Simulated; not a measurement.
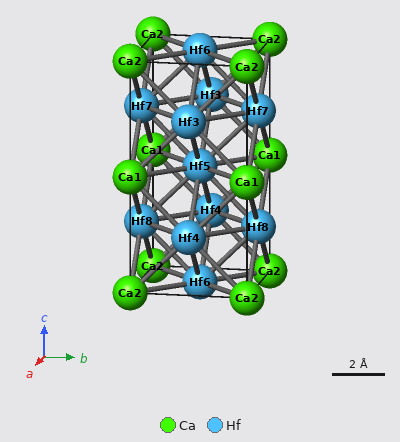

*The input geometry (ball-and-stick view of the cell of the calculation, seen slightly off an axis; atoms are numbered from 1 in the order of the input). An atom can appear more than once, as a periodic image.*

Near neighbours in the periodic cell (some may lie outside the picture): Ca has 12 Hf at 3.26 Å; Hf has 4 Ca at 3.26 Å and 8 Hf at 3.26 Å.

Run report: CaHf3, single-point calculation

The run: single-point calculation of CaHf3 (Pm-3m, 8 atoms in the cell). Method and program: DFT PBE, scalar-relativistic, plane waves, PAW, no spin polarisation.

The structure was made by a generator, so it may or may not be a known phase. Figures and captions count atoms from 1; the log counts them from 0 in places.

### Input
```yaml
crystal:
  lattice:
    - [-4.6079020558, 0.0, 0.0]
    - [0.0, 0.0, -4.6079020558]
    - [0.0, -9.2158041116, 0.0]
  atoms:
    - { symbol: Ca, position: [1.0, 1.0, 0.5] }
    - { symbol: Ca, position: [0.0, 0.0, 0.0] }
    - { symbol: Hf, position: [1.0, 0.5, 0.75] }
    - { symbol: Hf, position: [1.0, 0.5, 0.25] }
    - { symbol: Hf, position: [0.5, 0.5, 0.5] }
    - { symbol: Hf, position: [0.5, 0.5, 0.0] }
    - { symbol: Hf, position: [0.5, 1.0, 0.75] }
    - { symbol: Hf, position: [0.5, 1.0, 0.25] }
basis:
  ecutwfc: 420
kpoints:
  mp_grid: { grid: [6, 6, 4] }
hamiltonian:
  xc: pbe
scf:
  occupations: { method: gaussian, width: 0.2 }
  lower_state_search: "off"
output:
  forces: true
  stress: true
  eigenvalues: true
```

Launch command:
```bash
dft run input.yaml --threads 1 --pin off --max-ram 2560MiB --backend cpu --events-out ev --progress --plain --runs-dir out
```

### Output
```
Engine: dft, x86_64-unknown-linux-gnu
Pseudopotentials: kind: paw
Pseudopotential: Ca, paw, valence charge 10, recommended cutoff 420 eV (normal), Ca.paw
Pseudopotential: Hf, paw, valence charge 26, recommended cutoff 420 eV (normal), Hf.paw
Functional definition: PBE
  parameter kappa = 0.804
  parameter beta = 0.06672455060314922
  exchange = pbe_x(kappa = kappa, mu = beta*pi^2/3)
  correlation = pbe_c(beta = beta)
Crystal: 8 atoms, lattice volume = 195.677 Å³
Basis set: ecut = 420 eV, 3871 PW (Γ), exchange–correlation on 64×64×128 points (8 copies of the dense FFT grid, shifted against one another)
Bands: 106, of which v1, the nominal top of the filled ones, is band 88 counted from 1 (87 counted from 0)
Symmetry: 32 space group operations
Space group: Pm-3m (ITA 221), of the structure as read, at distance tolerance 5.8e-5 Å
k-points: 30 of 144
Non-local potential: Ca, projectors of the file, l = 0: 3, l = 1: 2, l = 2: 2
Non-local potential: Hf, projectors of the file, l = 0: 3, l = 1: 2, l = 2: 2, l = 3: 3
PAW form: soft (Blöchl's): semilocal exchange-correlation on the pseudo side does not see the compensation charge
PAW one-centre angular grid: Ca, 110 points (default); XC on 64 Gauss nodes
PAW one-centre angular grid: Hf, 590 points (default); XC on 64 Gauss nodes
Initial density: superposition of atomic densities (neutral atoms: chi_scale 0, normalization atom), corrected by the library's trained network
Initial wavefunctions: pseudopotential atomic-orbital guess
Functional: x = pbe(κ = 0.804, μ = 0.2195149727645171), c = pbe(β = 0.06672455060314922)
SCF iter   1: F=—  HF=-97958.734293 eV  |F-HF|=—  |Δ(HF+E_count)|=         —  Δρ=3.51e-3  dr2=5.85e-2  ethr=1.77e-3  ⟨swp⟩=6.0  Hψ=10588  notcnv=0
preconditioner: auto → Kerker (q_TF=auto, 2.681 Å⁻¹)  [metal: Δε(μ)=0.012 eV  Ē_g=16.877 eV  σ=0.200 eV  W_gap=0.03  n_scr=54 (ndim 8)  ℏωp=33.6 eV  f_vac=0.000  D(μ)=8.87/eV (n_scr^D=76)]
SCF iter   2: F=—  HF=-97958.729590 eV  |F-HF|=—  |Δ(HF+E_count)|=   4.70e-3  Δρ=2.01e-3  dr2=1.89e-2  ethr=3.32e-5  ⟨swp⟩=1.2  Hψ=3678  notcnv=0  defer=1
SCF iter   3: F=—  HF=-97958.726803 eV  |F-HF|=—  |Δ(HF+E_count)|=   2.79e-3  Δρ=5.42e-4  dr2=1.85e-3  ethr=1.07e-5  ⟨swp⟩=2.0  Hψ=3425  notcnv=0  defer=1
SCF iter   4: F=—  HF=-97958.726274 eV  |F-HF|=—  |Δ(HF+E_count)|=   5.29e-4  Δρ=2.82e-4  dr2=3.11e-4  ethr=1.05e-6  ⟨swp⟩=2.0  Hψ=4750  notcnv=0  defer=1
SCF iter   5: F=—  HF=-97958.726164 eV  |F-HF|=—  |Δ(HF+E_count)|=   1.10e-4  Δρ=1.53e-4  dr2=3.02e-5  ethr=1.77e-7  ⟨swp⟩=2.1  Hψ=4811  notcnv=0  defer=1
SCF iter   6: F=—  HF=-97958.726699 eV  |F-HF|=—  |Δ(HF+E_count)|=   5.35e-4  Δρ=2.46e-5  dr2=1.88e-6  ethr=1.72e-8  ⟨swp⟩=2.7  Hψ=5618  notcnv=0  defer=1
SCF iter   7: F=—  HF=-97958.726699 eV  |F-HF|=—  |Δ(HF+E_count)|=   7.14e-9  Δρ=9.18e-6  dr2=2.18e-7  ethr=1.07e-9  ⟨swp⟩=2.1  Hψ=5704  notcnv=0  defer=1
SCF iter   8: F=—  HF=-97958.726699 eV  |F-HF|=—  |Δ(HF+E_count)|=   3.77e-8  Δρ=7.32e-6  dr2=2.06e-7  ethr=5.68e-11  ⟨swp⟩=10.9  Hψ=17544  notcnv=0
SCF iter   9: F=-97958.726699 eV  HF=-97958.726699 eV  |F-HF|=3.92e-8  |Δ(HF+E_count)|=   1.31e-7  Δρ=2.36e-6  dr2=1.53e-8  ethr=5.68e-11  ⟨swp⟩=3.8  Hψ=13021  notcnv=0
SCF 1 converged in 9 iterations: F = -97958.726699 eV  dr2 = 1.53e-8
  greatest PAW one-centre occupation: 0.998 electrons in one spin orbital (limit 2), on the Hf atom at site 5 (counted from 0), in its partial waves of l = 0
SCF converged after 9 iterations
Free energy (F): -97958.726699 eV
Harris-Foulkes:  -97958.726699 eV  (|F-HF|=3.92e-8)
Internal energy: -97958.548249 eV  (E = F + TS)
E sigma→0 (E₀):  -97958.637474 eV
Entropy (-TS):   -0.178450 eV (-22.306 meV/atom)
Fermi energy:    15.744640 eV
--- Per-component energies (eV) ---
  E_band       = -543.860652
  E_kinetic    = 3099.162274
  E_local      = -35772.002211  (includes V_loc(G=0)·N_el)
  E_nonlocal   = -7339.339383
  E_hartree    = 16497.290953
  E_xc         = -2072.005234
  E_vxc        = -1935.388106  (∫ρ·V_xc dr)
  E_paw        = -43280.471384  (= ΣΔE_a)
  E_vpaw       = 8409.124380  (= ΣTr[D̂ρ^β])
  E_aug_tail   = -0.000020  (compensation charges beyond the density's cutoff)
  E_ewald      = -29091.183243
  E_smearing   = -0.178450  (= −TS)
  E_closure    = 0.000000  (closes the sum)
  Σ components = -97958.726699   (vs F -97958.726699, Δ=0.00e0)
--- Forces (eV/Å), atoms counted from 1 ---
  atom   1  Ca    -0.00000000     0.00000000    -0.00000000
  atom   2  Ca    -0.00000000     0.00000000    -0.00000000
  atom   3  Hf    -0.00000000     0.00000000     0.00000000
  atom   4  Hf    -0.00000000     0.00000000     0.00000000
  atom   5  Hf    -0.00000000     0.00000000     0.00000000
  atom   6  Hf    -0.00000000     0.00000000     0.00000000
  atom   7  Hf     0.00000000     0.00000000     0.00000000
  atom   8  Hf     0.00000000     0.00000000     0.00000000
  max |Σ_I F_I| component: 3.44e-27 eV/Å
--- Stress (GPa, compression-positive) ---
        0.049050       0.000000       0.000000
        0.000000       0.086045       0.000000
        0.000000       0.000000       0.049050
  P = ⅓ Tr σ = 0.0614 GPa (0.614 kbar)
--- Band table (eV; the first three rows and the last of 30) ---
  k-point 0: bands = ["-46.2708", "-46.2571", "-46.2435", "-46.2299", "-46.2299", "-46.2298", "-24.2135", "-24.2132", "-15.0993", "-15.0990", "-15.0990", "-15.0208", "-15.0208", "-14.9672", "-14.9299", "-14.9299", "-14.9010", "-14.8943", "-14.8940", "-14.8940", "-14.8156", "-14.7129", "-14.7129", "-14.6690", "-14.6687", "-14.6687", "-5.3603", "-5.3315", "-5.3315", "-5.3241", "-5.3241", "-5.3237", "3.7286", "3.7312", "3.7312", "3.7312", "3.7365", "3.7365", "3.7389", "3.7389", "3.7413", "3.7413", "3.7414", "3.7451", "3.7503", "3.7642", "3.7765", "3.7765", "3.7783", "3.7784", "3.7784", "3.7792", "3.7798", "3.7801", "3.7810", "3.7810", "3.7810", "3.7890", "3.7900", "3.7900", "3.7914", "3.7914", "3.7941", "3.7943", "3.7943", "3.7949", "3.7950", "3.7951", "3.7971", "3.7985", "3.7985", "3.8072", "3.8072", "3.8072", "9.3399", "11.2461", "12.0101", "13.2078", "13.2676", "13.2681", "14.2507", "14.2797", "14.2797", "14.2799", "14.7884", "15.1105", "15.4799", "15.4799", "15.9014", "15.9014", "16.1506", "17.0814", "17.5613", "17.5926", "17.5926", "17.5927", "17.9134", "18.0843", "18.0844", "18.0844", "18.5742", "18.5742", "19.7172", "19.7172", "19.7922", "19.9008"]
  k-point 1: bands = ["-46.2694", "-46.2604", "-46.2403", "-46.2312", "-46.2298", "-46.2298", "-24.2135", "-24.2132", "-15.0903", "-15.0903", "-15.0860", "-15.0370", "-15.0370", "-14.9983", "-14.9201", "-14.9201", "-14.9000", "-14.8967", "-14.8967", "-14.8953", "-14.7823", "-14.7062", "-14.7062", "-14.6844", "-14.6749", "-14.6749", "-5.3550", "-5.3304", "-5.3304", "-5.3291", "-5.3252", "-5.3252", "3.7290", "3.7308", "3.7318", "3.7318", "3.7353", "3.7353", "3.7397", "3.7397", "3.7412", "3.7412", "3.7419", "3.7445", "3.7516", "3.7608", "3.7769", "3.7769", "3.7783", "3.7783", "3.7783", "3.7794", "3.7799", "3.7808", "3.7815", "3.7815", "3.7828", "3.7869", "3.7869", "3.7898", "3.7932", "3.7932", "3.7933", "3.7934", "3.7943", "3.7943", "3.7950", "3.7950", "3.7989", "3.8001", "3.8001", "3.8060", "3.8062", "3.8062", "9.5001", "10.6601", "12.5589", "13.2311", "13.3452", "13.4207", "14.0582", "14.3573", "14.3721", "14.3721", "14.4429", "14.8997", "15.0711", "15.0711", "16.4093", "16.4093", "16.4412", "16.8954", "17.4144", "17.5661", "17.5661", "17.7321", "17.9292", "17.9292", "18.1470", "18.3417", "18.3417", "18.4837", "19.6657", "19.9358", "20.0978", "20.1077"]
  k-point 2: bands = ["-46.2656", "-46.2656", "-46.2351", "-46.2351", "-46.2298", "-46.2298", "-24.2133", "-24.2133", "-15.0668", "-15.0668", "-15.0668", "-15.0668", "-15.0490", "-15.0490", "-14.9055", "-14.9055", "-14.9055", "-14.9055", "-14.8977", "-14.8977", "-14.7266", "-14.7266", "-14.6903", "-14.6903", "-14.6903", "-14.6903", "-5.3421", "-5.3421", "-5.3278", "-5.3278", "-5.3278", "-5.3278", "3.7299", "3.7299", "3.7333", "3.7333", "3.7333", "3.7333", "3.7407", "3.7407", "3.7407", "3.7407", "3.7432", "3.7432", "3.7555", "3.7555", "3.7776", "3.7776", "3.7776", "3.7776", "3.7786", "3.7786", "3.7803", "3.7803", "3.7836", "3.7836", "3.7836", "3.7836", "3.7888", "3.7888", "3.7916", "3.7916", "3.7940", "3.7940", "3.7940", "3.7940", "3.7950", "3.7950", "3.8027", "3.8027", "3.8035", "3.8035", "3.8035", "3.8035", "9.9627", "9.9627", "13.0675", "13.0675", "13.6660", "13.6660", "13.8530", "13.8530", "14.5797", "14.5797", "14.6433", "14.6433", "14.6433", "14.6433", "16.9664", "16.9664", "17.0958", "17.0958", "17.0958", "17.0958", "17.1191", "17.1191", "18.0192", "18.0192", "18.0192", "18.0192", "19.0095", "19.0095", "19.6389", "19.6389", "20.1697", "20.1697"]
  k-point 29: bands = ["-46.2434", "-46.2434", "-46.2434", "-46.2434", "-46.2434", "-46.2434", "-24.2123", "-24.2123", "-15.1073", "-15.1073", "-15.0908", "-15.0908", "-15.0582", "-15.0582", "-15.0582", "-15.0582", "-14.8086", "-14.8086", "-14.8086", "-14.8086", "-14.7577", "-14.7577", "-14.7032", "-14.7032", "-14.6369", "-14.6369", "-5.3407", "-5.3407", "-5.3407", "-5.3407", "-5.3359", "-5.3359", "3.7279", "3.7279", "3.7304", "3.7304", "3.7304", "3.7304", "3.7441", "3.7441", "3.7441", "3.7441", "3.7462", "3.7462", "3.7612", "3.7612", "3.7640", "3.7640", "3.7680", "3.7680", "3.7680", "3.7680", "3.7683", "3.7683", "3.7687", "3.7687", "3.7837", "3.7837", "3.7870", "3.7870", "3.7870", "3.7870", "3.8018", "3.8018", "3.8057", "3.8057", "3.8063", "3.8063", "3.8063", "3.8063", "3.8125", "3.8125", "3.8138", "3.8138", "12.8177", "12.8177", "12.8177", "12.8177", "12.8852", "12.8852", "13.7329", "13.7329", "15.6153", "15.6153", "15.8088", "15.8088", "15.8088", "15.8088", "16.0118", "16.0118", "16.6383", "16.6383", "16.6383", "16.6383", "17.0487", "17.0487", "17.1803", "17.1803", "17.4885", "17.4885", "17.7493", "17.7493", "17.7493", "17.7493", "18.4186", "18.4186"]
```

### Key numbers

| quantity | value |
| --- | --- |
| outcome | converged |
| space group (tolerance 0.01 Å) | Pm-3m (221) |
| electrons treated | 176 |
| free energy | −97958.7267 eV |
| Fermi energy | 15.745 eV |
| gap on the k-point mesh | none (metallic) |
| pressure | 0.06 GPa |
| largest force (length of the vector) | under 0.001 eV/Å |
| hardware | 1 thread of Intel Xeon @ 2.80GHz (Skylake/Cascade Lake), 24 GiB of memory available, shared host |
| wall time | 26 s |
| peak memory | 0.77 GiB |

Spin–orbit coupling is left out, which matters for Hf.
